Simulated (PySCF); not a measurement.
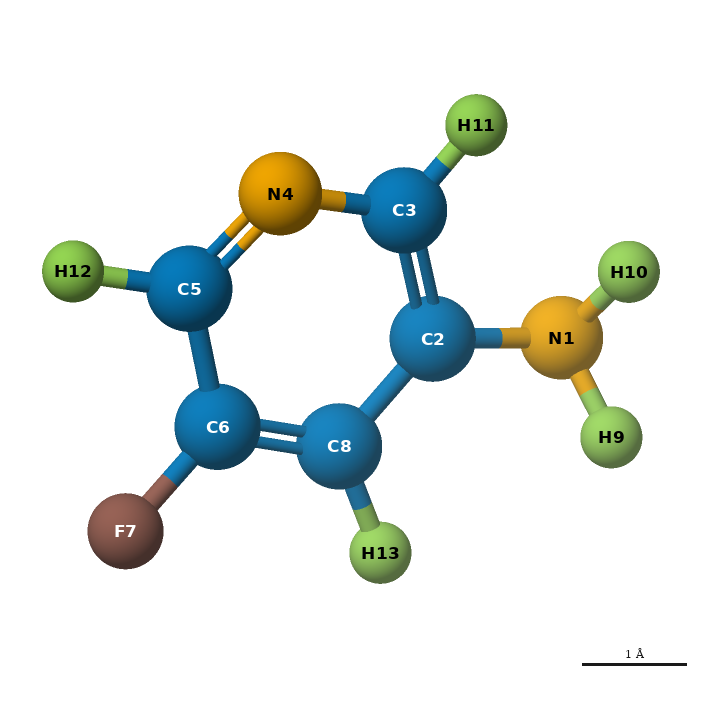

The view is orthographic, and the bar gives the scale. Geometry: a distorted geometry made from a computed GFN2-xTB structure, not a minimum.

Give an XYZ file in the frame of the picture: x to the right, y up, z towards the viewer, origin at the mean of the atomic positions.

```xyz
13
C5H5FN2
N    1.92   0.03  -1.07
C    0.67   0.02  -0.37
C    0.40   1.26   0.40
N   -0.80   1.43   0.97
C   -1.68   0.51   0.66
C   -1.41  -0.83   0.19
F   -2.30  -1.84   0.35
C   -0.23  -1.02  -0.39
H    2.40  -0.93  -0.89
H    2.57   0.67  -0.46
H    1.10   2.09   0.49
H   -2.81   0.67   0.90
H    0.17  -2.05  -0.80
```

Timing: the PBE0/pcSseg-1 NMR shielding run behind this (13 atoms in its input) took 32 s on one thread of Arm Neoverse N1, with a peak memory of 0.73 GiB. The host was shared with other jobs.
